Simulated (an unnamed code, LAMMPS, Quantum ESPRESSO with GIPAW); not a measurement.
# What 1H NMR sees in a model hydrous aluminosilicate glass

The model is a hydrous aluminosilicate glass of 37 atoms, Si4Al4H10O19, relaxed by DFT.

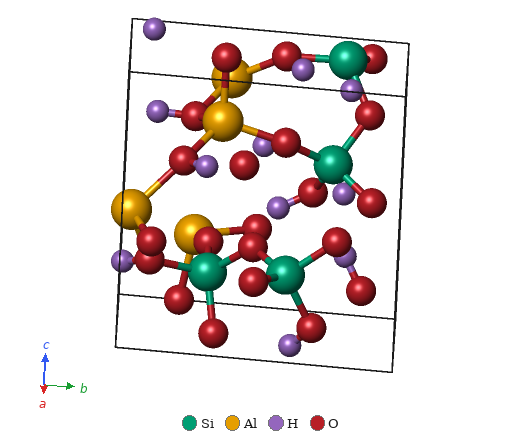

The relaxed model (silicon teal, aluminium orange, hydrogen purple, oxygen red). Bonds to atoms that aren't drawn are left out. Some periodic images of atoms are drawn too.

```csv
atom,surroundings,further,mean bond (Å)
H9,H on an Al-O-Al bridge,next anion at 1.52 Å,1.020
H10,H of Si-OH,next anion at 2.15 Å,0.980
H11,H of Si-OH,next anion at 2.02 Å,0.984
H12,H on an Al-O-Si bridge,next anion at 1.75 Å,1.004
H13,H on an Al-O-Al bridge,next anion at 1.79 Å,0.995
H14,H of Al-OH,next anion at 2.23 Å,0.972
H15,H on an Al-O-Al bridge,next anion at 1.47 Å,1.038
H16,H of Si-OH,next anion at 1.86 Å,0.991
H17,H of Si-OH,next anion at 1.59 Å,1.003
H18,H on an Al-O-Si bridge,next anion at 2.25 Å,0.983
```

**Question.** What NMR parameters does DFT with PBE give for these sites (GIPAW shieldings, PAW field gradients)?

σ_iso holds no macroscopic shape term. C_Q is for 2H.

```csv
atom,σ_iso (ppm),span (ppm),C_Q (MHz),η_Q
H9,11.08,38.7,0.157,0.09
H10,17.20,22.6,0.263,0.05
H11,17.51,22.6,0.250,0.04
H12,13.98,29.4,0.196,0.14
H13,15.41,30.4,0.217,0.10
H14,19.68,20.9,0.286,0.05
H15,10.25,40.7,0.129,0.13
H16,16.00,27.6,0.229,0.08
H17,12.28,35.4,0.192,0.08
H18,17.58,19.2,0.256,0.09
```

The shorter a proton's hydrogen bond, the less it is shielded (correlation +0.96 over 10 atoms). A cell this small, quenched at 10 K/ps, samples local units but gives no reliable shares of them. The protons were placed by hand on the quenched network, so some sit on bridging oxygens, where a real glass might have hydrolysed the bridge. Shieldings of H without the shape term lie 7.6 ppm below those of a spherical sample. Hydrogen's values are less sure: it is a fixed classical nucleus here, and the bulk susceptibility matters on its narrow scale. The k mesh (2×2×2, shifted) is coarse and was not converged for this cell.

(Drawn from a calculation with the unnamed code and Quantum ESPRESSO with GIPAW.)

Measured cost of this study's runs, whether or not they are used above (PBE, Al4Si4H10O19, 37 atoms, k-mesh 2×2×2), on shared hosts:

| program | run | cutoff | hardware | wall time |
| --- | --- | --- | --- | --- |
| unnamed code | SCF and fields at the nuclei | 420 eV | 4 threads of Arm Neoverse V1 | 13 s |

Each time is that of one step. Some steps read the files of earlier runs, which need not all be listed here.

[Logs are printed without paths, hosts, clocks, repeated set-up lines and the standing remarks that a program may print on its own settings, such as how far it seeks lower states.]

[Hosts, paths, dates, database ids (printed as entryN), source tags and the programs' standing remarks are cut or masked in the printed files.]

[Where a shifted k mesh is named, it is that of the shielding runs; field gradients and relaxations by the unnamed code can have run on the unshifted mesh.]

[This study's Quantum ESPRESSO runs used a patched development version (8.0dev).]
